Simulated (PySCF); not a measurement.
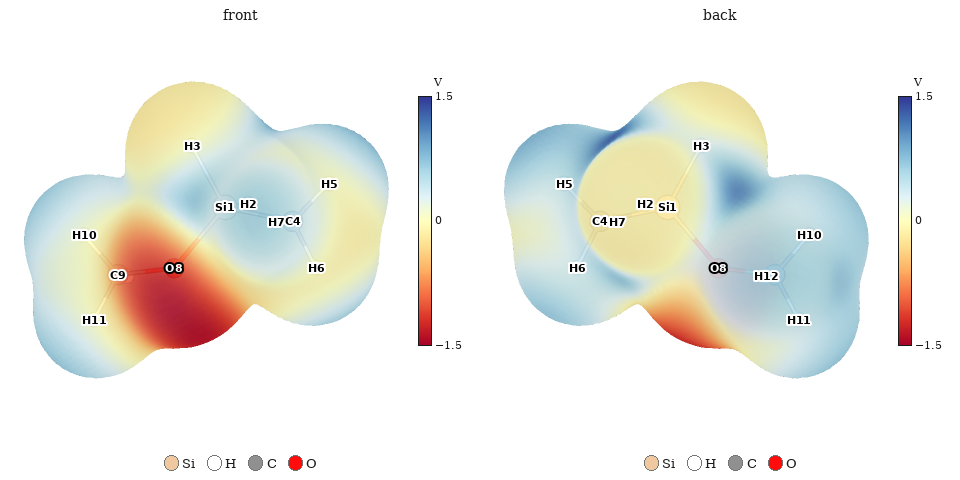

Figure. C₂H₈OSi (SiH2Me(OMe)). The molecular electrostatic potential painted on the density surface at 0.002 e/bohr³, seen from the front and from behind; the colour scale runs from red (negative) to blue (positive).

Geometry: PBE0-D3(BJ)/def2-SVP.

Theory: PySCF 2.14.0, PBE0/pcSseg-1, SCF density, gas phase, non-relativistic.

```xyz
12

Si    0.3995    0.5442    0.2522
H     0.4185    0.6232    1.7501
H     1.8227    0.5511   -0.2202
C    -0.5557    1.9631   -0.4842
H    -0.1258    2.9244   -0.1621
H    -1.6077    1.9308   -0.1629
H    -0.5286    1.9234   -1.5835
O    -0.3509   -0.8662   -0.2277
C     0.0771   -2.1424    0.1475
H     1.0933   -2.3691   -0.2273
H    -0.6115   -2.8895   -0.2768
H     0.0846   -2.2756    1.2460
```

> Which sites attract a positive test charge, and which a negative one?

A positive charge is drawn to the negative regions and a negative charge to the positive ones. The most negative region (about −1.4 V) lies over O8, the most positive (about +1.2 V) over Si1. O8 is a likely acceptor of a hydrogen bond.

The PBE0/pcSseg-1 NMR shielding run behind this (12 atoms in its input) took 19 s (wall time) on one thread of Arm Neoverse N1, with a peak memory of 0.52 GiB. The host was shared, so the time is rough.
